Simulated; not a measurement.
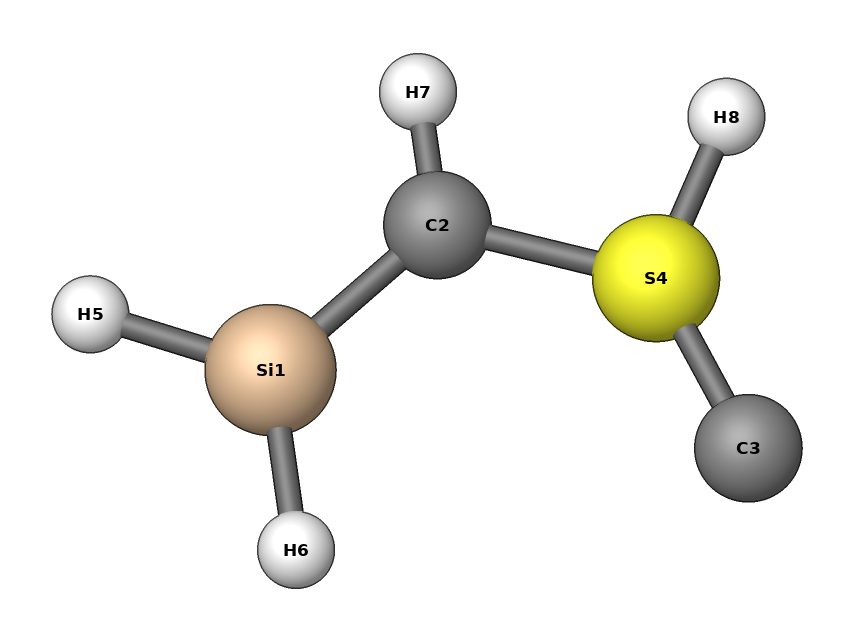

The questions are on Mulliken charges. The geometry was computed by an optimisation with PBE0-D4/def2-TZVP. No frequency run is at hand to confirm it as a minimum. Level of theory: RKS PBE0-D4/def2-TZVP.

List the Mulliken charges.

```tsv
atom	value (e)
Si1	0.19
C2	−0.32
C3	−0.36
S4	0.14
H5	0.03
H6	0.06
H7	0.16
H8	0.09
```

Mulliken values depend strongly on the basis set and can even reverse the polarity of a bond.

The PBE0-D4/def2-TZVP run behind this (8 atoms in its input) needed 31 s of wall time on 2 threads of Intel Xeon Platinum 8223CL. The host was shared with other jobs. The program was a development build.
